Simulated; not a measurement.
## Simulated STM of V(110)-(2x1) missing row

What would an STM show on V(110)-(2x1) missing row at several biases?

Method: plane-wave DFT, PBE-D3(BJ), built-in PAW, in the first sound run; inputs show where later runs differ.

### Step 1. The structure

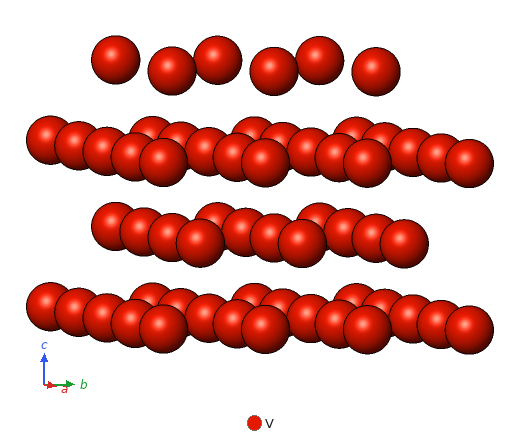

Start, viewed from the side, with the c axis up; vanadium red. 2×3×1 cells are drawn. Some periodic images of atoms are drawn too.

The cell holds 7 atoms: 7 V. Its edges and angles: a = 5.231 Å, b = 2.615 Å, c = 23.406 Å, α = 90.0°, β = 90.0°, γ = 70.5°. Vacuum lies along c.

### Step 2. Relaxation

The structure is relaxed first, because levels and dipoles at a surface follow the positions of the outer atoms.

File input.yaml:

```yaml
crystal:
  lattice:
    - [5.2307934389, 0.0, 0.0]
    - [0.8717989065, 2.4658196744, 0.0]
    - [0.0, 0.0, 23.4063874376]
  atoms:
    - { symbol: V, position: [0.0, 0.0, 0.3631487355] }
    - { symbol: V, position: [0.5, 0.0, 0.3631487355] }
    - { symbol: V, position: [0.25, 0.5, 0.4543829118] }
    - { symbol: V, position: [0.75, 0.5, 0.4543829118] }
    - { symbol: V, position: [0.0, 0.0, 0.5456170882] }
    - { symbol: V, position: [0.5, 0.0, 0.5456170882] }
    - { symbol: V, position: [0.25, 0.5, 0.6368512645] }
kpoints:
  mp_grid: { grid: [6, 11, 1] }
hamiltonian:
  xc: pbe
  dispersion: d3bj
scf:
  occupations: { method: fermi_dirac, width: 0.1 }
  convergence: { dr2_threshold: 1.0e-08 }
efield:
  axis: 3
  dipole_correction: true
  ramp_position: 0.97
  ramp_width: 0.06
relax:
  f_tol: 0.015
  max_steps: 90
  constraints: [{ sites: [0, 1, 2, 3] }]
output:
  write_potential: true
  write_density: true
  volumetric_format: npy
```

Started as:

```
dft run input.yaml --threads 2 --pin off --max-ram 3072MiB --backend cpu --events-out ev --progress --plain --runs-dir out
```

Numbers of over 12 decimals in the logs are rounded to 6 here.

The log of the run:

```text
Engine: dft, aarch64-unknown-linux-gnu
Pseudopotentials: kind: paw
Pseudopotential: V, paw, valence charge 13, recommended cutoff 420 eV (normal), V.paw
Functional definition: PBE
  parameter kappa = 0.804
  parameter beta = 0.066725
  exchange = pbe_x(kappa = kappa, mu = beta*pi^2/3)
  correlation = pbe_c(beta = beta)
Crystal: 7 atoms, lattice volume = 301.900 Å³
Basis set: ecut = 420 eV, 5893 PW (Γ), exchange–correlation on 72×36×320 points (8 copies of the dense FFT grid, shifted against one another)
Bands: 55, of which v1, the nominal top of the filled ones, is band 46 counted from 1 (45 counted from 0)
Symmetry: 2 space group operations
Space group: P2 (ITA 3), of the structure as read, at distance tolerance 6.7e-5 Å
k-points: 34 of 66
Non-local potential: V, projectors of the file, l = 0: 3, l = 1: 2, l = 2: 3, l = 3: 1
PAW form: soft (Blöchl's): semilocal exchange-correlation on the pseudo side does not see the compensation charge
PAW one-centre angular grid: V, 590 points (default); XC on 64 Gauss nodes
Initial density: superposition of atomic densities (neutral atoms: chi_scale 0, normalization atom), corrected by the library's trained network
Initial wavefunctions: pseudopotential atomic-orbital guess
Functional: x = pbe(κ = 0.804, μ = 0.219515), c = pbe(β = 0.066725)
SCF iter   1: F=—  HF=-20385.009519 eV  |F-HF|=—  |Δ(HF+E_count)|=         —  Δρ=2.09e-2  dr2=1.31e1  ethr=1.77e-3  p=0.103 e·Å  D=6.15e-2 V/Å  ΔV_dip=-1.44 eV  dr2_dipole=5.84e0  V_vac-E_F(+/−)=3.43/4.87 eV  ⟨swp⟩=9.2  Hψ=8356  notcnv=0
efield: sawtooth ramp at fractional position 0.9700 (set: `efield.ramp_position`, or a place that a band, a saddle search or an elastic batch's reference lends), width 0.0600; the density the first Hamiltonian is built on has a dipole p = 0.103 e·Å; the dipole correction subtracts the counter field D = 6.15e-2 V/Å, which shifts the + side's vacuum level by -1.44 eV against the − side's; the planar-averaged density in the ramp window peaks in size at 4.1e-5 e/Å³
preconditioner: auto → LDOS  [metal: Δε(μ)=0.017 eV  Ē_g=2.434 eV  σ=0.100 eV  W_gap=0.04  n_scr=42 (ndim 8)  ℏωp=12.6 eV  f_vac=0.582  D(μ)=13.50/eV (n_scr^D=116)  β→1.0]
SCF iter   2: F=—  HF=-20384.895967 eV  |F-HF|=—  |Δ(HF+E_count)|=   1.14e-1  Δρ=5.68e-3  dr2=2.24e-1  ethr=1.77e-3  p=0.079 e·Å  D=4.76e-2 V/Å  ΔV_dip=-1.11 eV  dr2_dipole=1.55e-2  V_vac-E_F(+/−)=3.61/4.73 eV  ⟨swp⟩=2.3  Hψ=2349  notcnv=0
SCF iter   3: F=—  HF=-20384.893012 eV  |F-HF|=—  |Δ(HF+E_count)|=   2.96e-3  Δρ=3.28e-3  dr2=8.21e-2  ethr=2.46e-4  p=0.092 e·Å  D=5.49e-2 V/Å  ΔV_dip=-1.29 eV  dr2_dipole=1.08e-2  V_vac-E_F(+/−)=3.48/4.77 eV  ⟨swp⟩=2.4  Hψ=2781  notcnv=0
SCF iter   4: F=—  HF=-20384.887192 eV  |F-HF|=—  |Δ(HF+E_count)|=   5.82e-3  Δρ=5.67e-4  dr2=3.03e-3  ethr=9.02e-5  p=0.088 e·Å  D=5.30e-2 V/Å  ΔV_dip=-1.24 eV  dr2_dipole=8.32e-4  V_vac-E_F(+/−)=3.52/4.76 eV  ⟨swp⟩=2.0  Hψ=2256  notcnv=0
SCF iter   5: F=—  HF=-20384.887024 eV  |F-HF|=—  |Δ(HF+E_count)|=   1.67e-4  Δρ=1.72e-4  dr2=1.93e-4  ethr=3.33e-6  p=0.089 e·Å  D=5.31e-2 V/Å  ΔV_dip=-1.24 eV  dr2_dipole=6.55e-6  V_vac-E_F(+/−)=3.52/4.76 eV  ⟨swp⟩=2.1  Hψ=2603  notcnv=0
SCF iter   6: F=—  HF=-20384.887042 eV  |F-HF|=—  |Δ(HF+E_count)|=   1.77e-5  Δρ=4.30e-5  dr2=1.36e-5  ethr=2.12e-7  p=0.089 e·Å  D=5.34e-2 V/Å  ΔV_dip=-1.25 eV  dr2_dipole=2.63e-6  V_vac-E_F(+/−)=3.51/4.76 eV  ⟨swp⟩=2.1  Hψ=2992  notcnv=0
SCF iter   7: F=—  HF=-20384.886971 eV  |F-HF|=—  |Δ(HF+E_count)|=   7.13e-5  Δρ=2.02e-5  dr2=4.30e-6  ethr=1.49e-8  p=0.089 e·Å  D=5.36e-2 V/Å  ΔV_dip=-1.25 eV  dr2_dipole=1.06e-7  V_vac-E_F(+/−)=3.51/4.76 eV  ⟨swp⟩=2.6  Hψ=2779  notcnv=0
SCF iter   8: F=—  HF=-20384.887052 eV  |F-HF|=—  |Δ(HF+E_count)|=   8.16e-5  Δρ=8.00e-6  dr2=5.68e-7  ethr=4.73e-9  p=0.090 e·Å  D=5.37e-2 V/Å  ΔV_dip=-1.26 eV  dr2_dipole=2.58e-9  V_vac-E_F(+/−)=3.51/4.77 eV  ⟨swp⟩=1.9  Hψ=2084  notcnv=0
SCF iter   9: F=—  HF=-20384.887053 eV  |F-HF|=—  |Δ(HF+E_count)|=   2.01e-7  Δρ=2.27e-6  dr2=2.60e-8  ethr=6.24e-10  p=0.090 e·Å  D=5.38e-2 V/Å  ΔV_dip=-1.26 eV  dr2_dipole=9.54e-10  V_vac-E_F(+/−)=3.51/4.77 eV  ⟨swp⟩=2.1  Hψ=2454  notcnv=0
SCF iter  10: F=-20384.887053 eV  HF=-20384.887053 eV  |F-HF|=3.55e-9  |Δ(HF+E_count)|=   4.45e-8  Δρ=1.19e-6  dr2=9.05e-9  ethr=1.10e-11  p=0.090 e·Å  D=5.38e-2 V/Å  ΔV_dip=-1.26 eV  dr2_dipole=1.86e-9  V_vac-E_F(+/−)=3.51/4.77 eV  ⟨swp⟩=10.7  Hψ=12824  notcnv=0
SCF 1 converged in 10 iterations: F = -20384.887053 eV  dr2 = 9.05e-9
  greatest PAW one-centre occupation: 1.000 electrons in one spin orbital (limit 2), on the V atom at site 3 (counted from 0), in its partial waves of l = 0
relax step   1: F+E_penalty+E_count = -20384.88705269 eV  Δ(F+E_penalty+E_count) = +0.000e0 eV  max|allowed force component| = 1.814e0 eV/Å  Δτ_max = 0.0000 Å  (10 SCF iters, accepted)
Initial density: handed on by an earlier stage of this run
Initial wavefunctions: those handed on with the density
SCF iter   1: F=—  HF=-20385.331328 eV  |F-HF|=—  |Δ(HF+E_count)|=         —  Δρ=1.68e-2  dr2=3.14e0  ethr=3.10e-3  p=0.090 e·Å  D=5.38e-2 V/Å  ΔV_dip=-1.26 eV  dr2_dipole=4.83e-3  V_vac-E_F(+/−)=3.55/4.81 eV  ⟨swp⟩=4.6  Hψ=4517  notcnv=0
efield: sawtooth ramp at fractional position 0.9700 (set: `efield.ramp_position`, or a place that a band, a saddle search or an elastic batch's reference lends), width 0.0600; the density the first Hamiltonian is built on has a dipole p = 0.090 e·Å; the dipole correction subtracts the counter field D = 5.38e-2 V/Å, which shifts the + side's vacuum level by -1.26 eV against the − side's; the planar-averaged density in the ramp window peaks in size at 2.8e-6 e/Å³
preconditioner: auto → LDOS  [metal: Δε(μ)=0.004 eV  Ē_g=2.543 eV  σ=0.100 eV  W_gap=0.01  n_scr=42 (ndim 8)  ℏωp=12.6 eV  f_vac=0.590  D(μ)=12.25/eV (n_scr^D=100)  β→1.0]
SCF iter   2: F=—  HF=-20385.308594 eV  |F-HF|=—  |Δ(HF+E_count)|=   2.27e-2  Δρ=1.07e-2  dr2=1.47e0  ethr=3.10e-3  p=0.119 e·Å  D=7.15e-2 V/Å  ΔV_dip=-1.67 eV  dr2_dipole=2.52e-1  V_vac-E_F(+/−)=3.10/4.78 eV  ⟨swp⟩=2.4  Hψ=3028  notcnv=0
SCF iter   3: F=—  HF=-20385.200875 eV  |F-HF|=—  |Δ(HF+E_count)|=   1.08e-1  Δρ=1.94e-3  dr2=4.39e-2  ethr=1.62e-3  p=0.096 e·Å  D=5.74e-2 V/Å  ΔV_dip=-1.34 eV  dr2_dipole=5.45e-3  V_vac-E_F(+/−)=3.44/4.78 eV  ⟨swp⟩=2.4  Hψ=2798  notcnv=0
SCF iter   4: F=—  HF=-20385.197791 eV  |F-HF|=—  |Δ(HF+E_count)|=   3.08e-3  Δρ=9.96e-4  dr2=1.22e-2  ethr=4.83e-5  p=0.093 e·Å  D=5.55e-2 V/Å  ΔV_dip=-1.30 eV  dr2_dipole=4.58e-3  V_vac-E_F(+/−)=3.48/4.78 eV  ⟨swp⟩=2.9  Hψ=3335  notcnv=0
[...]
SCF iter  11: F=—  HF=-20385.344385 eV  |F-HF|=—  |Δ(HF+E_count)|=   4.23e-8  Δρ=1.93e-6  dr2=2.11e-8  ethr=7.99e-11  p=0.081 e·Å  D=4.87e-2 V/Å  ΔV_dip=-1.14 eV  dr2_dipole=2.29e-9  V_vac-E_F(+/−)=3.64/4.78 eV  ⟨swp⟩=2.1  Hψ=2359  notcnv=0
SCF iter  12: F=-20385.344385 eV  HF=-20385.344385 eV  |F-HF|=2.64e-9  |Δ(HF+E_count)|=   3.30e-9  Δρ=5.87e-7  dr2=1.55e-9  ethr=1.10e-11  p=0.081 e·Å  D=4.87e-2 V/Å  ΔV_dip=-1.14 eV  dr2_dipole=1.52e-11  V_vac-E_F(+/−)=3.64/4.78 eV  ⟨swp⟩=9.4  Hψ=12032  notcnv=0
SCF 3 converged in 12 iterations: F = -20385.344385 eV  dr2 = 1.55e-9
relax step   3: F+E_penalty+E_count = -20385.34438519 eV  Δ(F+E_penalty+E_count) = -1.472e-1 eV  max|allowed force component| = 2.315e-1 eV/Å  Δτ_max = 0.1949 Å  (12 SCF iters, accepted)
[...]
relax step   4: F+E_penalty+E_count = -20385.36143598 eV  Δ(F+E_penalty+E_count) = -1.705e-2 eV  max|allowed force component| = 7.512e-2 eV/Å  Δτ_max = 0.0977 Å  (11 SCF iters, accepted)
SCF iter   1: F=—  HF=-20385.366643 eV  |F-HF|=—  |Δ(HF+E_count)|=         —  Δρ=3.47e-3  dr2=2.19e-1  ethr=1.72e-3  p=0.080 e·Å  D=4.80e-2 V/Å  ΔV_dip=-1.12 eV  dr2_dipole=3.64e-2  V_vac-E_F(+/−)=3.66/4.79 eV  ⟨swp⟩=2.0  Hψ=2605  notcnv=0
efield: sawtooth ramp at fractional position 0.9700 (set: `efield.ramp_position`, or a place that a band, a saddle search or an elastic batch's reference lends), width 0.0600; the density the first Hamiltonian is built on has a dipole p = 0.080 e·Å; the dipole correction subtracts the counter field D = 4.80e-2 V/Å, which shifts the + side's vacuum level by -1.12 eV against the − side's; the planar-averaged density in the ramp window peaks in size at 3.7e-6 e/Å³
preconditioner: auto → LDOS  [metal: Δε(μ)=0.008 eV  Ē_g=2.596 eV  σ=0.100 eV  W_gap=0.02  n_scr=42 (ndim 8)  ℏωp=12.6 eV  f_vac=0.599  D(μ)=12.19/eV (n_scr^D=100)  β→1.0]
SCF iter   2: F=—  HF=-20385.362508 eV  |F-HF|=—  |Δ(HF+E_count)|=   4.13e-3  Δρ=9.80e-4  dr2=8.95e-3  ethr=2.41e-4  p=0.078 e·Å  D=4.68e-2 V/Å  ΔV_dip=-1.10 eV  dr2_dipole=8.76e-5  V_vac-E_F(+/−)=3.69/4.79 eV  ⟨swp⟩=1.1  Hψ=2179  notcnv=0
SCF iter   3: F=—  HF=-20385.362695 eV  |F-HF|=—  |Δ(HF+E_count)|=   1.87e-4  Δρ=5.57e-4  dr2=2.52e-3  ethr=9.84e-6  p=0.079 e·Å  D=4.75e-2 V/Å  ΔV_dip=-1.11 eV  dr2_dipole=1.45e-4  V_vac-E_F(+/−)=3.67/4.78 eV  ⟨swp⟩=2.5  Hψ=3116  notcnv=0
SCF iter   4: F=—  HF=-20385.362483 eV  |F-HF|=—  |Δ(HF+E_count)|=   2.12e-4  Δρ=1.33e-4  dr2=2.23e-4  ethr=2.77e-6  p=0.079 e·Å  D=4.75e-2 V/Å  ΔV_dip=-1.11 eV  dr2_dipole=2.13e-5  V_vac-E_F(+/−)=3.67/4.78 eV  ⟨swp⟩=2.0  Hψ=2434  notcnv=0
SCF iter   5: F=—  HF=-20385.362484 eV  |F-HF|=—  |Δ(HF+E_count)|=   1.22e-6  Δρ=5.80e-5  dr2=3.17e-5  ethr=2.45e-7  p=0.080 e·Å  D=4.77e-2 V/Å  ΔV_dip=-1.12 eV  dr2_dipole=4.58e-6  V_vac-E_F(+/−)=3.67/4.78 eV  ⟨swp⟩=1.9  Hψ=2322  notcnv=0
SCF iter   6: F=—  HF=-20385.362386 eV  |F-HF|=—  |Δ(HF+E_count)|=   9.80e-5  Δρ=1.02e-5  dr2=8.69e-7  ethr=3.48e-8  p=0.080 e·Å  D=4.77e-2 V/Å  ΔV_dip=-1.12 eV  dr2_dipole=5.89e-8  V_vac-E_F(+/−)=3.67/4.78 eV  ⟨swp⟩=1.7  Hψ=2146  notcnv=0
SCF iter   7: F=—  HF=-20385.362479 eV  |F-HF|=—  |Δ(HF+E_count)|=   9.32e-5  Δρ=4.13e-6  dr2=1.10e-7  ethr=9.55e-10  p=0.080 e·Å  D=4.78e-2 V/Å  ΔV_dip=-1.12 eV  dr2_dipole=2.35e-8  V_vac-E_F(+/−)=3.66/4.78 eV  ⟨swp⟩=3.1  Hψ=3340  notcnv=0
SCF iter   8: F=—  HF=-20385.362479 eV  |F-HF|=—  |Δ(HF+E_count)|=   2.71e-8  Δρ=1.60e-6  dr2=2.11e-8  ethr=1.21e-10  p=0.080 e·Å  D=4.78e-2 V/Å  ΔV_dip=-1.12 eV  dr2_dipole=1.64e-10  V_vac-E_F(+/−)=3.66/4.78 eV  ⟨swp⟩=2.7  Hψ=3230  notcnv=0
SCF iter   9: F=-20385.362479 eV  HF=-20385.362479 eV  |F-HF|=3.44e-9  |Δ(HF+E_count)|=   2.97e-8  Δρ=8.03e-7  dr2=2.95e-9  ethr=1.10e-11  p=0.080 e·Å  D=4.78e-2 V/Å  ΔV_dip=-1.12 eV  dr2_dipole=2.23e-10  V_vac-E_F(+/−)=3.66/4.78 eV  ⟨swp⟩=10.2  Hψ=12347  notcnv=0
SCF 5 converged in 9 iterations: F = -20385.362479 eV  dr2 = 2.95e-9
relax step   5: F+E_penalty+E_count = -20385.36247943 eV  Δ(F+E_penalty+E_count) = -1.043e-3 eV  max|allowed force component| = 7.438e-3 eV/Å  Δτ_max = 0.0144 Å  (9 SCF iters, accepted)
NSCF: frozen V_eff on 34 k-points
the band table was solved once a step of the walk had ended and its energy, with any forces and stress, was formed, with the checks that follow a solve (8861 applications of the Hamiltonian). They found nothing against the state; the energy, forces and stress were not computed again (output.eigenvalues in the input reference)
WARN: The output density's exchange-correlation potential varies sharply where the density is thin. Do not read a vacuum level from v_tot or v_xc, or from such a field of the output density. On a cell that repeats whose density bears no net charge and no dipole along the vacuum's axis use v_es (v_loc + v_h of the components); under efield.dipole_correction with no amplitude use v_es + v_field, which holds any externa [...]
SCF converged after 9 iterations
Free energy (F): -20385.362479 eV
Harris-Foulkes:  -20385.362479 eV  (|F-HF|=3.44e-9)
Internal energy: -20384.966491 eV  (E = F + TS)
E sigma→0 (E₀):  -20385.164485 eV
Entropy (-TS):   -0.395989 eV (-56.570 meV/atom)
Fermi energy:    2.456459 eV
Dipole field:    D = 0.047857 V/Å  (p = 0.079846 e·Å, saw-weighted, corrected)
Work function:   Φ+ = 3.6639 eV   Φ− = 4.7841 eV
Levels:          The Fermi level and band energies are counted from a zero that moves with the ramp; work functions are not
--- Per-component energies (eV) ---
  E_band       = -2299.125122
  E_kinetic    = 2347.040242
  E_local      = -114694.429032  (includes V_loc(G=0)·N_el)
  E_nonlocal   = -310.250301
  E_hartree    = 56447.669735
  E_xc         = -906.561880
  E_vxc        = -1148.671920  (∫ρ·V_xc dr)
  E_paw        = -7792.933904  (= ΣΔE_a)
  E_vpaw       = -1390.560984  (= ΣTr[D̂ρ^β])
  E_aug_tail   = 0.001850  (compensation charges beyond the density's cutoff)
  E_efield     = 0.001911  (sawtooth field / dipole correction)
  E_vefield    = 2.406848  (∫n·V_field dr)
  E_ewald      = 44527.690426
  E_disp       = -3.195537  (pairwise vdW)
  E_smearing   = -0.395989  (= −TS)
  E_closure    = 0.000000  (closes the sum)
  Σ components = -20385.362479   (vs F -20385.362479, Δ=0.00e0)
--- Forces (eV/Å), atoms counted from 1 ---
  atom   1  V      0.03018651    -0.07353501     0.71955047
  atom   2  V     -0.03018651     0.07353501     0.71955047
  atom   3  V      0.00000000     0.00000000    -1.13229345
  atom   4  V      0.00000000     0.00000000    -0.31193916
  atom   5  V      0.00689348     0.00743765     0.00207272
  atom   6  V     -0.00689348    -0.00743765     0.00207272
  atom   7  V      0.00000000     0.00000000     0.00096877
  max |Σ_I F_I| component: 1.75e-5 eV/Å
--- Band table (eV; the first three rows and the last of 34) ---
  k-point 0: bands = [... 42 lower, 2.1411, 2.2990, 2.4927, 2.6254, 2.7370, 3.1117, 3.2809, 3.5324, ... 5 higher]
  k-point 1: bands = [... 42 lower, 2.1182, 2.2382, 2.4082, 2.6046, 2.7273, 2.8358, 3.0509, 3.3359, ... 5 higher]
  k-point 2: bands = [... 42 lower, 2.0083, 2.1989, 2.2578, 2.2805, 2.3898, 2.6090, 2.9527, 3.0808, ... 5 higher]
  k-point 33: bands = [... 42 lower, 1.9819, 2.2188, 2.5344, 2.5996, 2.6722, 3.0204, 3.3025, 3.5421, ... 5 higher]
--- Relaxed structure (5 steps of the walk, 5 accepted, 0 SCFs on fresh bases) ---
  F+E_penalty+E_count = -20385.36247943 eV   max|allowed force component| = 7.438e-3 eV/Å
  atoms:
    - { symbol: V, position: [0.0, 0.0, 0.363149] }
    - { symbol: V, position: [0.500000, 0.0, 0.363149] }
    - { symbol: V, position: [0.250000, 0.500000, 0.454383] }
    - { symbol: V, position: [0.750000, 0.500000, 0.454383] }
    - { symbol: V, position: [-0.000681094, 0.023803, 0.541745] }
    - { symbol: V, position: [0.500681, -0.023803, 0.541745] }
    - { symbol: V, position: [0.250000, 0.500000, 0.616429] }
```

The job ended after 2.5 min (2 threads of Arm Neoverse V1, shared host; peak memory 0.74 GiB).

This run has no spin polarisation, although V can carry a moment.

The steps of the relaxation:

```csv
step,energy less that of the first step (eV),largest force component (eV/Å)
1,0.0000,1.8142
2,-0.3101,1.1922
3,-0.4573,0.2315
4,-0.4744,0.0751
5,-0.4754,0.0074
```

The run keeps the 2 symmetry operations that it works with, so distortions that break them were not tested.

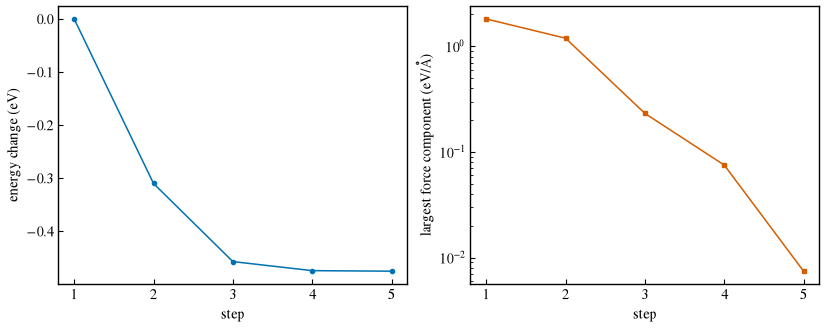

Energy and largest force along the relaxation.

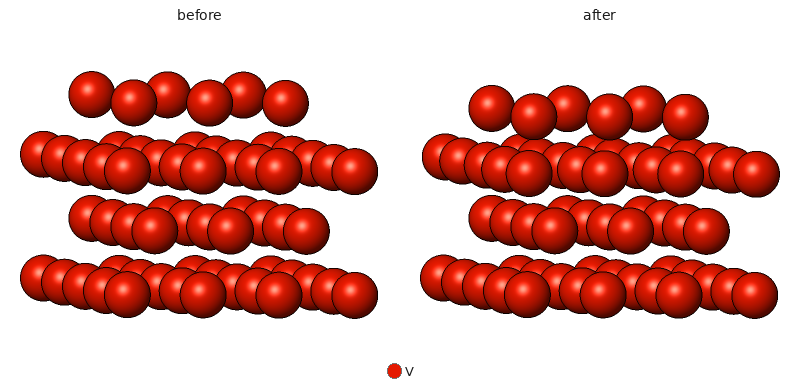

The structure before and after the relaxation, drawn at the same scale.

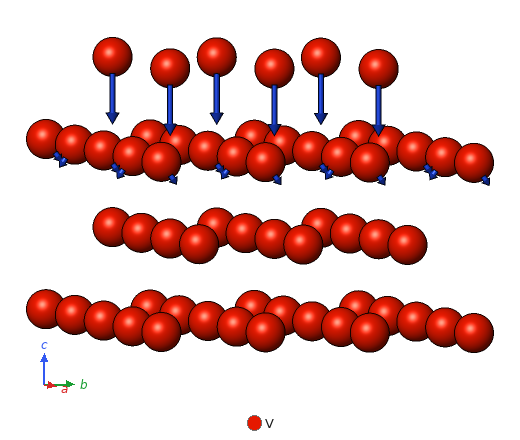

Displacements in the relaxation, exaggerated; the longest in the cell stands for 0.48 Å. 2×3×1 cells are drawn. Some periodic images of atoms are drawn too.

The atoms that moved most (Å):

```csv
atom,dx,dy,dz,length
V7,0.000,0.000,-0.478,0.478
V5,0.017,0.059,-0.091,0.109
V6,-0.017,-0.059,-0.091,0.109
```

Final coordinates:

```cif
data_structure
_symmetry_space_group_name_H-M 'P 1'
_symmetry_Int_Tables_number 1
_cell_length_a 5.2308
_cell_length_b 2.6154
_cell_length_c 23.4064
_cell_angle_alpha 90.000
_cell_angle_beta 90.000
_cell_angle_gamma 70.529
_cell_volume 301.90
loop_
_atom_site_label
_atom_site_type_symbol
_atom_site_fract_x
_atom_site_fract_y
_atom_site_fract_z
_atom_site_occupancy
V1 V 0.00000 0.00000 0.36315 1
V2 V 0.50000 0.00000 0.36315 1
V3 V 0.25000 0.50000 0.45438 1
V4 V 0.75000 0.50000 0.45438 1
V5 V 0.99932 0.02380 0.54174 1
V6 V 0.50068 0.97620 0.54174 1
V7 V 0.25000 0.50000 0.61643 1
```

This step gave:

* energy at zero smearing: -20385.1645 eV
* work function, upper face: 3.664 eV
* work function, lower face: 4.784 eV
* dipole along the normal: 0.07985 e·Å
* step between the vacuum levels: -1.120 eV

The relaxation took 5 steps and lowered the energy by 0.48 eV; the largest force on the free atoms ends at 0.0074 eV/Å.

The work function of the upper face is 3.66 eV.

(Continued in part 2 of 3.)

[Logs are printed without paths, hosts, clocks, repeated set-up lines and the standing remarks that a program may print on its own settings, such as how far it seeks lower states.]

[Hosts, paths, dates, database ids (printed as entryN), source tags and the programs' standing remarks are cut or masked in the printed files.]
